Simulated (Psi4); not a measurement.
Run report: CH3NO (charge −1), single-point calculation

CH3NO (Nitrosomethane), charge −1, multiplicity 2, computed with MP2/def2-SVP, UHF (Psi4 1.11).

The geometry is that of the parent species in another charge or spin state. The geometry comes from this level: GFN2-xTB.

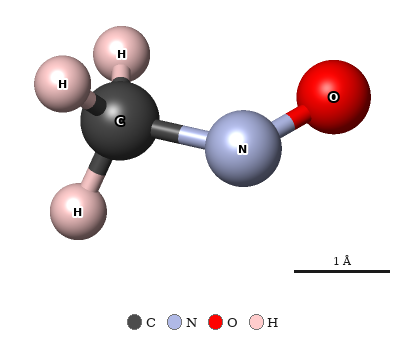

**Figure 1.** The input geometry (ball-and-stick view, seen at a tilt). Bond lengths as drawn: C–H 1.09 Å, C–N 1.44 Å and N–O 1.21 Å.

### Input (ch3no.dat)
```
memory 1.6 GB

molecule {
  -1 2
  C     -0.168550     0.293000    -0.254030
  N     -0.089250    -0.906900     0.535100
  O      0.956690    -1.125080     1.103810
  H     -0.432900    -0.016600    -1.266350
  H     -1.013570     0.865160     0.131860
  H      0.747570     0.890420    -0.250410
  symmetry c1
}

set globals {
  reference          uhf
  puream             true
  scf_type           cd
  num_frozen_docc    3
  cholesky_tolerance 1e-05
  maxiter            150
}

energy("mp2/def2-SVP")
print_variables()
```

Machine: 1 thread of Intel Xeon @ 2.50GHz (Skylake/Cascade Lake), 16 GiB of memory available, shared host.

Command:
```bash
psi4 -n 1 ch3no.dat ch3no.out
```

### The program's output
```
Psi4 1.11 release

   => Loading Basis Set <=

    Name: DEF2-SVP
    Role: ORBITAL
    Keyword: BASIS

         ---------------------------------------------------------
                                   SCF
                              UHF Reference
                        1 Threads,   1525 MiB Core
         ---------------------------------------------------------

  ==> Geometry <==

    Molecular point group: c1
    Full point group: C1

    Geometry (in Angstrom), charge = -1, multiplicity = 2:

       Center              X                  Y                   Z               Mass
    ------------   -----------------  -----------------  -----------------  -----------------
         C           -0.420106272531     0.857760820261    -0.713906090376    12.000000000000
         N           -0.340806272531    -0.342139179739     0.075223909624    14.003074004430
         O            0.705133727469    -0.560319179739     0.643933909624    15.994914619570
         H           -0.684456272531     0.548160820261    -1.726226090376     1.007825032230
         H           -1.265126272531     1.429920820261    -0.328016090376     1.007825032230
         H            0.496013727469     1.455180820261    -0.710286090376     1.007825032230

  Running in c1 symmetry.

  Rotational constants: A =      2.19984  B =      0.38011  C =      0.34461 [cm^-1]
  Rotational constants: A =  65949.45331  B =  11395.44182  C =  10331.00666 [MHz]
  Nuclear repulsion =   70.737289183888038

  Charge       = -1
  Multiplicity = 2
  Electrons    = 25
  Nalpha       = 13
  Nbeta        = 12

  ==> Algorithm <==

  SCF Algorithm Type is CD.
  DIIS enabled.
  MOM disabled.
  Fractional occupation disabled.
  Guess Type is SAD.
  Energy threshold   = 1.00e-08
  Density threshold  = 1.00e-08
  Integral threshold = 1.00e-12

  ==> Primary Basis <==

  Basis Set: DEF2-SVP
    Blend: DEF2-SVP
    Number of shells: 27
    Number of basis functions: 57
    Number of Cartesian functions: 60
    Spherical Harmonics?: true
    Max angular momentum: 2

  ==> Integral Setup <==

  ==> CDJK: Cholesky-decomposed J/K Matrices <==

    J tasked:                     Yes
    K tasked:                     Yes
    wK tasked:                     No
    Integrals threads:              1
    Memory [MiB]:                1144
    Algorithm:                   Core
    Integral Cache:              NONE
    Schwarz Cutoff:             1E-12
    Cholesky tolerance:      1.00E-05
    No. Cholesky vectors:         368

  Minimum eigenvalue in the overlap matrix is 6.7102158023E-03.
  Reciprocal condition number of the overlap matrix is 1.3261263147E-03.
    Using symmetric orthogonalization.

  ==> Pre-Iterations <==

  SCF Guess: Superposition of Atomic Densities via on-the-fly atomic UHF (no occupation information).

   -------------------------
    Irrep   Nso     Nmo
   -------------------------
     A         57      57
   -------------------------
    Total      57      57
   -------------------------

  ==> Iterations <==

                        Total Energy        Delta E     RMS |[F,P]|

   @UHF iter SAD:  -167.96619255528697   -1.67966e+02   0.00000e+00
   @UHF iter   1:  -168.53162752184483   -5.65435e-01   7.94242e-03 DIIS/ADIIS
   @UHF iter   2:  -168.63154981281241   -9.99223e-02   3.81004e-03 DIIS/ADIIS
   @UHF iter   3:  -168.65024666889403   -1.86969e-02   8.24995e-04 DIIS/ADIIS
   @UHF iter   4:  -168.65191001260587   -1.66334e-03   3.50923e-04 DIIS/ADIIS
   @UHF iter   5:  -168.65218404070225   -2.74028e-04   1.16470e-04 DIIS/ADIIS
   @UHF iter   6:  -168.65224199108698   -5.79504e-05   6.47667e-05 DIIS
   @UHF iter   7:  -168.65226789542871   -2.59043e-05   3.14142e-05 DIIS
   @UHF iter   8:  -168.65227527706827   -7.38164e-06   1.81534e-05 DIIS
   @UHF iter   9:  -168.65227823127907   -2.95421e-06   7.78208e-06 DIIS
   @UHF iter  10:  -168.65227888735467   -6.56076e-07   3.04489e-06 DIIS
   @UHF iter  11:  -168.65227897157033   -8.42157e-08   1.29044e-06 DIIS
   @UHF iter  12:  -168.65227898672296   -1.51526e-08   4.97508e-07 DIIS
   @UHF iter  13:  -168.65227898884351   -2.12054e-09   1.64451e-07 DIIS
   @UHF iter  14:  -168.65227898904666   -2.03158e-10   5.44219e-08 DIIS
   @UHF iter  15:  -168.65227898906576   -1.90994e-11   2.70842e-08 DIIS
   @UHF iter  16:  -168.65227898907020   -4.43379e-12   1.27985e-08 DIIS
   @UHF iter  17:  -168.65227898907125   -1.05160e-12   5.90978e-09 DIIS
  Energy and wave function converged.

  ==> Post-Iterations <==

   @Spin Contamination Metric:   1.401154934E-02
   @S^2 Expected:                7.500000000E-01
   @S^2 Observed:                7.640115493E-01
   @S   Expected:                5.000000000E-01
   @S   Observed:                5.000000000E-01

    Orbital Energies [Eh]
    ---------------------

    Alpha Occupied:

       1A    -20.224200     2A    -15.286352     3A    -11.016047
       4A     -1.146353     5A     -0.790439     6A     -0.566094
       7A     -0.409999     8A     -0.385969     9A     -0.356543
      10A     -0.306675    11A     -0.259601    12A     -0.058608
      13A     -0.029732

    Alpha Virtual:

      14A      0.374703    15A      0.445525    16A      0.447622
      17A      0.564757    18A      0.796435    19A      0.834708
      20A      0.952188    21A      1.014393    22A      1.066258
      23A      1.108974    24A      1.109786    25A      1.126093
      26A      1.268612    27A      1.274193    28A      1.349362
      29A      1.478403    30A      1.528180    31A      1.533743
      32A      1.615356    33A      1.719773    34A      1.798475
      35A      1.890121    36A      1.996150    37A      2.180482
      38A      2.204790    39A      2.314098    40A      2.370874
      41A      2.423179    42A      2.546278    43A      2.674274
      44A      2.764529    45A      2.813902    46A      3.025350
      47A      3.133871    48A      3.161694    49A      3.273859
      50A      3.330349    51A      3.361634    52A      3.472960
      53A      3.524814    54A      3.621529    55A      3.935327
      56A      4.098084    57A      4.422166

    Beta Occupied:

       1A    -20.202574     2A    -15.261592     3A    -11.018753
       4A     -1.094031     5A     -0.766428     6A     -0.511052
       7A     -0.379898     8A     -0.359775     9A     -0.333850
      10A     -0.238874    11A     -0.152101    12A     -0.030115

    Beta Virtual:

      13A      0.376085    14A      0.437365    15A      0.447061
      16A      0.520992    17A      0.574189    18A      0.809103
      19A      0.843280    20A      0.965816    21A      1.022962
      22A      1.068709    23A      1.114572    24A      1.125886
      25A      1.127018    26A      1.288371    27A      1.361234
      28A      1.367004    29A      1.491937    30A      1.545163
      31A      1.621456    32A      1.628879    33A      1.741767
      34A      1.802611    35A      1.902606    36A      1.998438
      37A      2.188576    38A      2.207251    39A      2.319542
      40A      2.384117    41A      2.427033    42A      2.608860
      43A      2.679402    44A      2.779808    45A      2.839814
      46A      3.031268    47A      3.163197    48A      3.194375
      49A      3.294722    50A      3.360647    51A      3.401785
      52A      3.492362    53A      3.541842    54A      3.642519
      55A      3.993607    56A      4.107540    57A      4.441233

    Final Occupation by Irrep:
              A
    DOCC [    12 ]
    SOCC [     1 ]
    NA   [    13 ]
    NB   [    12 ]

  @UHF Final Energy:  -168.65227898907125

   => Energetics <=

    Nuclear Repulsion Energy =             70.7372891838880378
    One-Electron Energy =                -377.5934805851837837
    Two-Electron Energy =                 138.2039124122244971
    Total Energy =                       -168.6522789890712488

  UHF NO Occupations:
  HONO-2 :   11  A 1.9983456
  HONO-1 :   12  A 1.9959883
  HONO-0 :   13  A 1.0000000
  LUNO+0 :   14  A 0.0040117
  LUNO+1 :   15  A 0.0016544
  LUNO+2 :   16  A 0.0005584
  LUNO+3 :   17  A 0.0003844

Computation Completed

Properties will be evaluated at   0.000000,   0.000000,   0.000000 [a0]

Properties computed using the SCF density matrix

 Multipole Moments:

 ------------------------------------------------------------------------------------
     Multipole            Electronic (a.u.)      Nuclear  (a.u.)        Total (a.u.)
 ------------------------------------------------------------------------------------

 L = 1.  Multiply by 2.5417464519 to convert [e a0] to [Debye]
 Dipole X            :          1.0577833           -1.3582984           -0.3005150
 Dipole Y            :         -2.3705739            3.2168802            0.8463063
 Dipole Z            :          1.9314494           -2.5887853           -0.6573359
 Magnitude           :                                                    1.1129394

 ------------------------------------------------------------------------------------

	total time  =          1 seconds =       0.02 minutes

  //>>>>>>>>>>>>>>>>>>>>>>>>>>>>>>>>>>>//
  //               DFMP2               //
  //<<<<<<<<<<<<<<<<<<<<<<<<<<<<<<<<<<<//

   => Loading Basis Set <=

    Name: (DEF2-SVP AUX)
    Role: RIFIT
    Keyword: DF_BASIS_MP2

	 --------------------------------------------------------
	                          DF-MP2
	      2nd-Order Density-Fitted Moller-Plesset Theory
	              UMP2 Wavefunction,   1 Threads

	 --------------------------------------------------------

	 --------------------------------------------------------
	                 NBF =    57, NAUX =   186
	 --------------------------------------------------------
	   CLASS    FOCC     OCC    AOCC    AVIR     VIR    FVIR
	   ALPHA       3      13      10      44      44       0
	    BETA       3      12       9      45      45       0
	 --------------------------------------------------------

	-----------------------------------------------------------
	 ==================> DF-MP2 Energies <====================
	-----------------------------------------------------------
	 Reference Energy          =    -168.6522789890712488 [Eh]
	 Singles Energy            =      -0.0000000000000000 [Eh]
	 Same-Spin Energy          =      -0.1221550678714102 [Eh]
	 Opposite-Spin Energy      =      -0.3517974261839734 [Eh]
	 Correlation Energy        =      -0.4739524940553835 [Eh]
	 Total Energy              =    -169.1262314831266451 [Eh]
	-----------------------------------------------------------
	 ================> DF-SCS-MP2 Energies <==================
	-----------------------------------------------------------
	 SCS Same-Spin Scale       =       0.3333333333333333 [-]
	 SCS Opposite-Spin Scale   =       1.2000000000000000 [-]
	 SCS Same-Spin Energy      =      -0.0407183559571367 [Eh]
	 SCS Opposite-Spin Energy  =      -0.4221569114207680 [Eh]
	 SCS Correlation Energy    =      -0.4628752673779047 [Eh]
	 SCS Total Energy          =    -169.1151542564491592 [Eh]
	-----------------------------------------------------------

	total time  =          0 seconds =       0.00 minutes

  Variable Map:
  ----------------------------------------------------------------------------
  "CURRENT CORRELATION ENERGY"           =>      -0.473952494055
  "CURRENT ENERGY"                       =>    -169.126231483127
  "CURRENT REFERENCE ENERGY"             =>    -168.652278989071
  "CUSTOM SCS-MP2 CORRELATION ENERGY"    =>      -0.462875267378
  "CUSTOM SCS-MP2 TOTAL ENERGY"          =>    -169.115154256449
  "DD SOLVATION ENERGY"                  =>       0.000000000000
  "HF KINETIC ENERGY"                    =>     168.689971783493
  "HF POTENTIAL ENERGY"                  =>    -337.342250772564
  "HF TOTAL ENERGY"                      =>    -168.652278989071
  "HF VIRIAL RATIO"                      =>       1.999776555808
  "MP2 CORRELATION ENERGY"               =>      -0.473952494055
  "MP2 DOUBLES ENERGY"                   =>      -0.473952494055
  "MP2 OPPOSITE-SPIN CORRELATION ENERGY" =>      -0.351797426184
  "MP2 SAME-SPIN CORRELATION ENERGY"     =>      -0.122155067871
  "MP2 SINGLES ENERGY"                   =>      -0.000000000000
  "MP2 TOTAL ENERGY"                     =>    -169.126231483127
  "NUCLEAR REPULSION ENERGY"             =>      70.737289183888
  "ONE-ELECTRON ENERGY"                  =>    -377.593480585184
  "PCM POLARIZATION ENERGY"              =>       0.000000000000
  "PE ENERGY"                            =>       0.000000000000
  "SCF ITERATION ENERGY"                 =>    -168.652278989071
  "SCF ITERATIONS"                       =>      17.000000000000
  "SCF TOTAL ENERGY"                     =>    -168.652278989071
  "SCS-MP2 CORRELATION ENERGY"           =>      -0.462875267378
  "SCS-MP2 TOTAL ENERGY"                 =>    -169.115154256449
  "TWO-ELECTRON ENERGY"                  =>     138.203912412224

  Array Variable Map:
  ----------------------------------------------------------------------------
  "CURRENT DIPOLE"                       =>      -0.300515018900 ... -0.657335877817 1 by 3
  "SCF DIPOLE"                           =>      -0.300515018900 ... -0.657335877817 1 by 3
  "SCF TOTAL ENERGIES"                   =>    -167.966192555287 ... -168.652278989071 1 by 18

    Psi4 run time: 0:00:01.67
```

### Results in brief

```json
{"quantity": "outcome", "value": "converged"}
{"quantity": "total energy", "value": "−169.126231 hartree"}
{"quantity": "SCF energy", "value": "−168.652279 hartree"}
{"quantity": "MP2 energy", "value": "−169.126231 hartree"}
{"quantity": "correlation energy", "value": "−0.473952 hartree"}
{"quantity": "basis functions", "value": "57"}
{"quantity": "⟨S²⟩", "value": "0.764"}
{"quantity": "wall time", "value": "3 s"}
{"quantity": "peak memory", "value": "0.19 GiB"}
```
